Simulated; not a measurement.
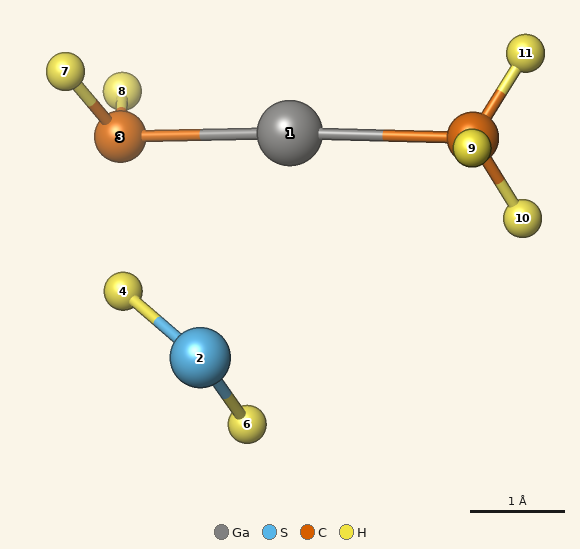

C2H7GaS, before the constrained relaxation. The picture is a ball-and-stick view, seen at a tilt.

The reaction that was planned forms S2–H4 and breaks Ga1–S2, C3–H4 (atoms numbered from 1 in input order).

Level of theory: RKS PBE0-D4/def2-SVP.

Input file:
```yaml
crystal:
  periodic: [false, false, false]
  atoms:
    - {symbol: Ga, position_ang: [-0.267300, 0.482300, 0.258700]}
    - {symbol: S, position_ang: [1.718200, -1.305800, -0.600500]}
    - {symbol: C, position_ang: [0.787800, 0.325400, 1.923500]}
    - {symbol: H, position_ang: [1.723600, -0.881500, 0.744500]}
    - {symbol: C, position_ang: [-1.456600, 0.517500, -1.451300]}
    - {symbol: H, position_ang: [0.972600, -2.358500, -0.275900]}
    - {symbol: H, position_ang: [1.412700, 1.242300, 1.930700]}
    - {symbol: H, position_ang: [0.120600, 0.435000, 2.797100]}
    - {symbol: H, position_ang: [-0.849500, 0.789400, -2.320000]}
    - {symbol: H, position_ang: [-1.879600, -0.476000, -1.633900]}
    - {symbol: H, position_ang: [-2.282600, 1.229900, -1.372800]}
basis:
  gaussian: {orbitals: def2-SVP}
hamiltonian: {xc: pbe0, dispersion: d4}
relax: {f_tol: 0.04, max_steps: 150, escape_saddle: false, constraints: [{distance: [1, 3]}, {distance: [0, 1]}, {distance: [2, 3]}]}
```

Launched with:
```bash
dft run in.yaml --threads 8 --pin off --events-out ev --progress --plain --max-ram 19148MiB
```

### Where does the constrained relaxation end?

The atom that moves furthest after the best rigid fit is H7 (0.67 Å). Largest moves by element: H 0.67 Å, C 0.31 Å, S 0.26 Å, Ga 0.21 Å. Near-neighbour distances that change, for instance: Ga1–C3 1.977 → 1.828 Å, Ga1–H4 2.462 → 2.316 Å, Ga1–C5 2.083 → 1.945 Å, S2–H6 1.330 → 1.352 Å. Bond angles that change, for instance: C3–Ga1–C5 175.7° → 160.8°, Ga1–C3–H7 103.9° → 117.6°, Ga1–C3–H8 109.6° → 119.0°. After 8 accepted moves (9 points after the start) the energy has fallen by 0.495 eV. Largest force component left free by the constraints: 1.1 eV/Å at the start, 0.033 eV/Å at the end. The line search rejected the trial step at point 8 of the run, counted from 0.

The structure at the end:

```xyz
11

Ga   -0.1640    0.6174    0.1372
S     1.8986   -1.1918   -0.4547
C     0.5418    0.4753    1.8169
H     1.3827   -0.9582    0.8369
C    -1.4061    0.4696   -1.3527
H     1.0700   -2.2446   -0.6368
H     1.6277    0.6031    1.9260
H    -0.0096    0.9052    2.6646
H    -0.9126    0.7803   -2.2845
H    -1.7466   -0.5701   -1.4662
H    -2.2820    1.1139   -1.1866
```

After the run, drawn alike:

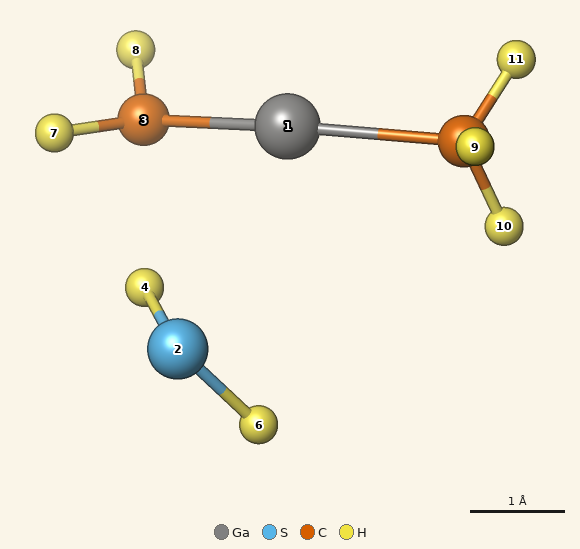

Cost: the PBE0-D4/def2-SVP run behind this (11 atoms in its input) took 14 s on 8 threads of Arm Neoverse V1. The host was shared, and the program was a development build.
